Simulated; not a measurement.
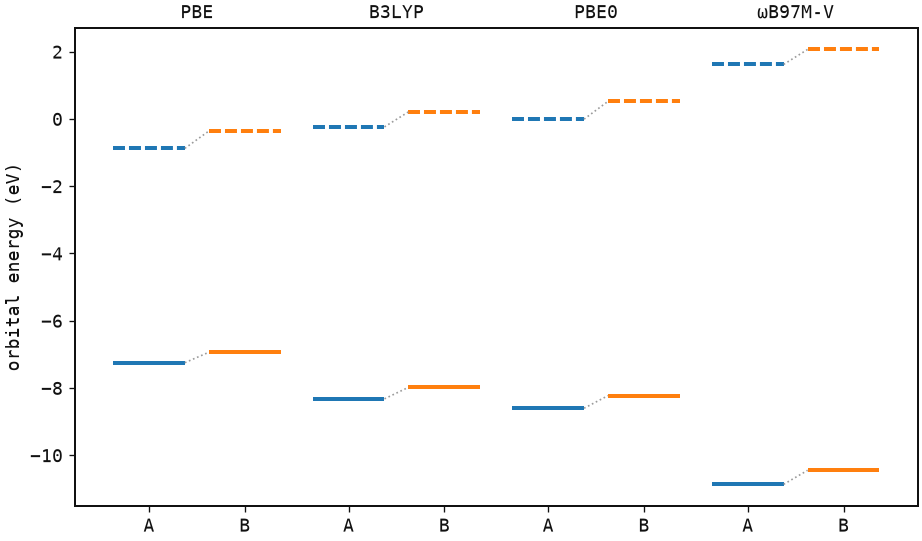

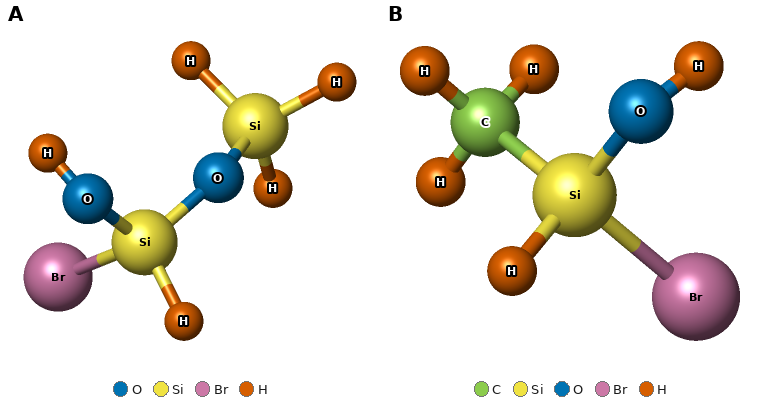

One change: A, Si₂H₅O₂Br (SMILES O[Si@@H](Br)O[SiH3]), becomes B, CH₅BrOSi (SMILES C[Si@H](O)Br). SiH₃O (bound through O) on Si is replaced by CH₃. HOMO (solid) and LUMO (dashed) computed in def2-TZVPP at PBE0-D4/def2-TZVP geometries, both minima by their frequencies, gas phase. Empty levels above zero depend strongly on the basis.

What does the change do to HOMO and LUMO?

Answer. PBE: the HOMO rises by 0.31 eV, the LUMO rises by 0.51 eV, and the separation goes from 6.37 to 6.58 eV. B3LYP: the HOMO rises by 0.34 eV, the LUMO rises by 0.44 eV, and the separation goes from 8.09 to 8.19 eV. PBE0: the HOMO rises by 0.37 eV, the LUMO rises by 0.53 eV, and the separation goes from 8.60 to 8.75 eV. ωB97M-V: the HOMO rises by 0.42 eV, the LUMO rises by 0.44 eV, and the separation goes from 12.49 to 12.51 eV.

Do the functionals agree on the effect?

Answer. They agree on the direction for both levels; the HOMO shift lies between 0.31 and 0.42 eV and the LUMO shift between 0.44 and 0.53 eV, while the separations themselves differ by up to 6.1 eV between functionals.

Note: one conformer of each flexible molecule.
